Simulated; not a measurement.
# The potential step between two gates: 1T-BiTeI bilayer, AA

Two oppositely charged gates put a neutral stack in a displacement field D. The voltage between them is D/ε₀ times an electrical distance, shorter than the real one because the stack screens.

Set-up. Plane waves with PAW datasets (the program's set soft_2), PBE-D3(BJ); isolated slab, charged sheets 6 Å from the outer atoms behind model barriers, atoms held. Voltages count from the uncharged case.

| run | D/ε₀ (V/nm) | step in an electron's potential, upper less lower gate (eV) |
| --- | --- | --- |
| run 1 | 0.000 | 0.000 |
| run 2 | 0.543 | 0.568 |
| run 3 | 1.086 | 1.137 |
| run 4 | 2.171 | 2.274 |
| run 5 | 4.343 | ? |

Q: Estimate the withheld value from the rows shown.

A least-squares line through the 4 rows shown has slope 1.0475 and intercept −0.0004; no row lies more than 0.001 eV off it. The size of the slope, 1.048 nm, is the electrical distance; the sheets are 2.269 nm apart, and screening reaches beyond the outer atoms. At 4.343 it gives 1.0475 × 4.343 + (−0.0004) = 4.549 eV, beyond the rows fitted. Rounding and scatter of the rows alone allow about ±0.003 eV there.

The run itself gives 4.551 eV: a miss of +0.002 eV, or 0.0 % of the value. Screening stays linear to within 1 % over this range.

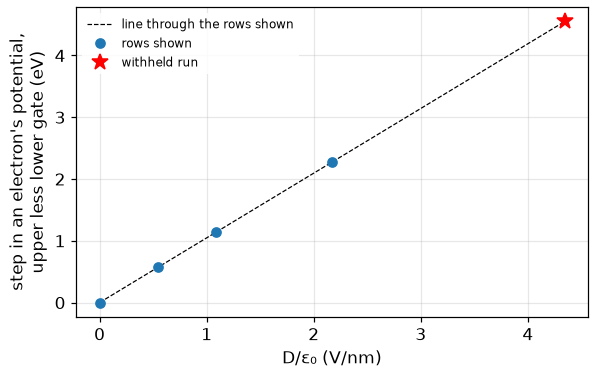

The fit and the withheld run.

**Limits.** The gates are model sheets, not atoms. Spin-orbit coupling is left out, which changes the bands of elements this heavy.

Measured cost of this study's runs, whether or not they are used above (PBE-D3(BJ), BiTeI, 6 atoms, cutoff 420 eV), all on 4 threads of Arm Neoverse V1, shared host:

| run | k-mesh | runs | wall time |
| --- | --- | --- | --- |
| cell relaxation | 12×12×1 | 1 | 3.4 min |
| SCF, bands and DOS | 18×18×1 | 3 | 2.4 to 2.7 min each |
| SCF and bands | 18×18×1 | 2 | 2.5 to 2.6 min each |
